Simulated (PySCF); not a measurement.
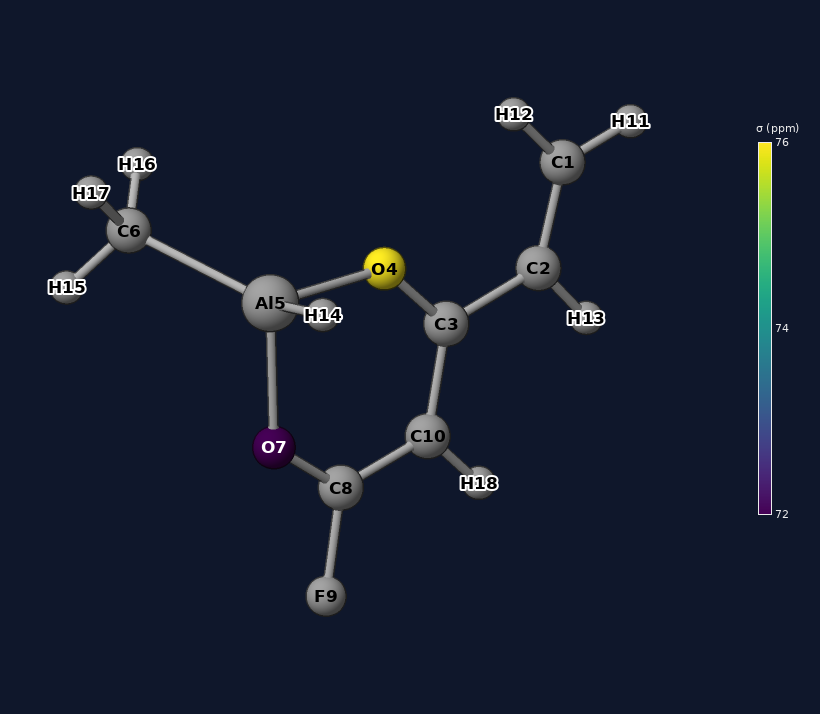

Atoms are coloured by their isotropic NMR shieldings (O only, the others grey). The computed structure is the end point of a GFN2-xTB optimisation. No frequency run is at hand to confirm it as a minimum. Level of theory: GIAO PBE0/pcSseg-1 NMR shielding, non-relativistic, gas phase (PySCF 2.14.0).

List the isotropic NMR shieldings of the O atoms.

```json
{"atom": "O4", "σ (ppm)": "76.0"}
{"atom": "O7", "σ (ppm)": "72.0"}
```

The geometry is semi-empirical. Around Al such bond lengths and angles can be off by a tenth of an ångström or more and by several degrees, and values that hang on the shape move with them.

Run time: the PBE0/pcSseg-1 NMR shielding run behind this (18 atoms in its input) needed 48 s of wall time on one thread of Arm Neoverse V2, with a peak memory of 0.96 GiB. The host was shared with other jobs.
